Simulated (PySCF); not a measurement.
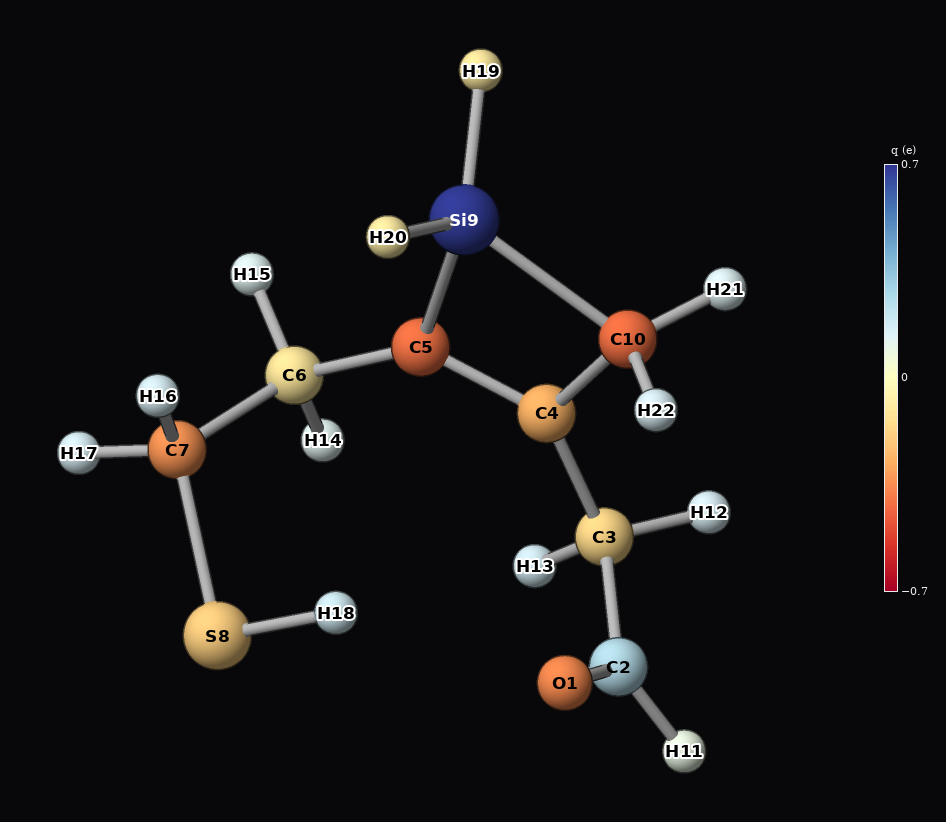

Atoms are coloured by their Mulliken charges. Computed geometry: GFN2-xTB optimisation. No frequency run is at hand to confirm it as a minimum. Method: PBE0/pcSseg-1, gas phase (PySCF 2.14.0).

Which atom carries the highest charge (most positive or least negative)?

Si9 (0.68 e).

And the lowest?

C10 (−0.41 e).

List the Mulliken charges.

```
atom  value (e)
  O1      −0.35
  C2       0.25
  C3      −0.16
  C4      −0.26
  C5      −0.40
  C6      −0.10
  C7      −0.33
  S8      −0.18
 Si9       0.68
 C10      −0.41
 H11       0.09
 H12       0.15
 H13       0.16
 H14       0.13
 H15       0.13
 H16       0.15
 H17       0.16
 H18       0.18
 H19      −0.09
 H20      −0.08
 H21       0.14
 H22       0.15
```

Mulliken values depend strongly on the basis set and can even reverse the polarity of a bond. The geometry is semi-empirical. Around Si such bond lengths and angles can be off by a tenth of an ångström or more and by several degrees, and values that hang on the shape move with them.

Run time: the PBE0/pcSseg-1 NMR shielding run behind this (22 atoms in its input) took 2 min on one thread of Arm Neoverse N1, with a peak memory of 1.1 GiB. The host was shared, so the time is rough.
